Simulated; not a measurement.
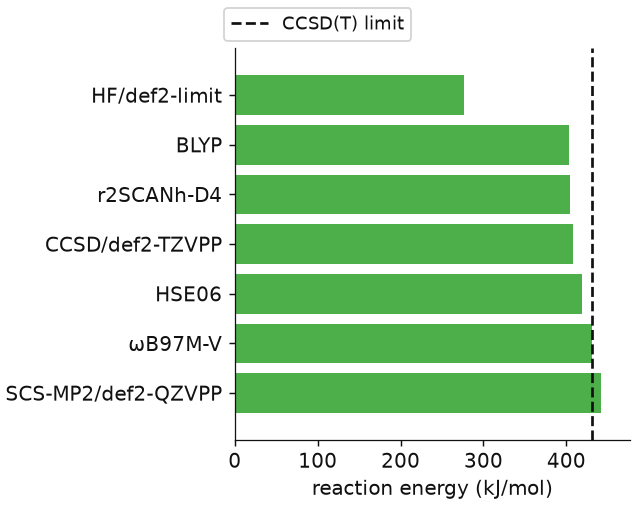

Electronic reaction energy of C₃H₈OSn (C[CH](C)[Sn][OH]) [singlet] → CH₂ ([CH2]) [triplet] + C₂H₆OSn (C[CH2][Sn][OH]) [singlet] (SMILES in brackets) at several levels (functionals in def2-TZVPP unless a basis is named), isolated molecules at PBE0-D4 triple-zeta geometries, minima by their frequencies, no zero-point or thermal terms. The line is frozen-core CCSD(T) at the basis limit (MP2 extrapolated from triple and quadruple zeta, plus CCSD(T) less MP2 in a smaller set). No dispersion term is added to BLYP and HSE06. The distance of CCSD/def2-TZVPP and SCS-MP2/def2-QZVPP to the limit includes basis error. Core potentials past Kr. The limit lies 10.8 kJ/mol from CCSD(T)/def2-TZVPP, so the line itself is uncertain by a part of that.

What range do the values span, the line included?

Answer. From 276.4 kJ/mol (HF/def2-limit) to 441.6 kJ/mol (SCS-MP2/def2-QZVPP).

Which level comes closest to the line (CCSD(T) limit), and which misses most?

Answer. Closest ωB97M-V (430.7 kJ/mol), against 431.1 kJ/mol; farthest HF/def2-limit (276.4 kJ/mol).

Caveats: outer-core shells are correlated without core-valence functions, which makes the correlated values less sure; spin-orbit coupling is left out, and with Sn it can shift these values; one conformer of each flexible molecule; other spin states of the triplet species weren't compared here.
